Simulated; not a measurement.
```sh
dft run in.yaml --threads 2 --pin off --events-out ev --progress --plain --max-ram 4352MiB
```

```yaml
crystal:
  periodic: [false, false, false]
  atoms:
    - {symbol: C, position_ang: [-0.020247, 1.047539, -0.282337]}
    - {symbol: C, position_ang: [0.312240, -0.113884, -0.208912]}
    - {symbol: Si, position_ang: [0.863594, -1.753520, -0.131386]}
    - {symbol: F, position_ang: [-0.114383, -2.847491, 0.338344]}
    - {symbol: H, position_ang: [-0.320051, 2.076868, -0.345745]}
    - {symbol: H, position_ang: [2.203810, -2.226305, -0.475982]}
basis:
  gaussian: {orbitals: def2-TZVPP}
total_charge: 1
hamiltonian: {xc: pbe0, dispersion: d4}
output: {orbitals: {seedname: orbitals}}
```

What structure does this define?

Formula C2H2FSi(+). This geometry has Cs symmetry. All atoms lie on one plane. Coordination: 2 C linear; 1 Si trigonal planar.

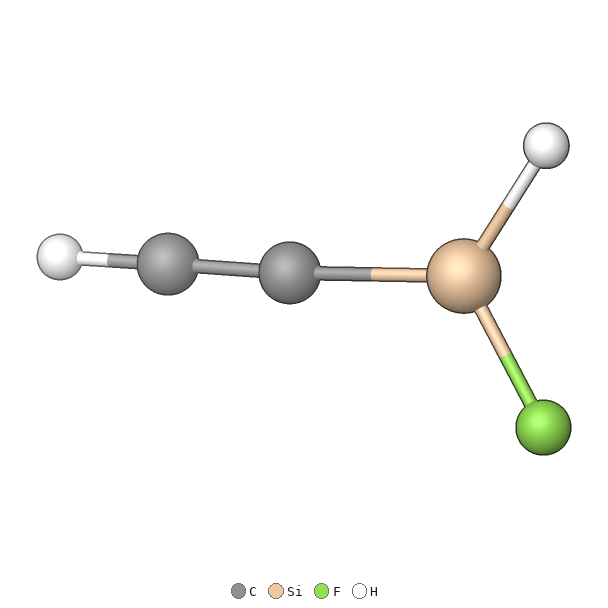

Run time: the PBE0-D4/def2-TZVPP run behind this (6 atoms in its input) took 1.8 s (wall time) on 2 threads of Arm Neoverse V2. The host was shared, and the program was a development build.
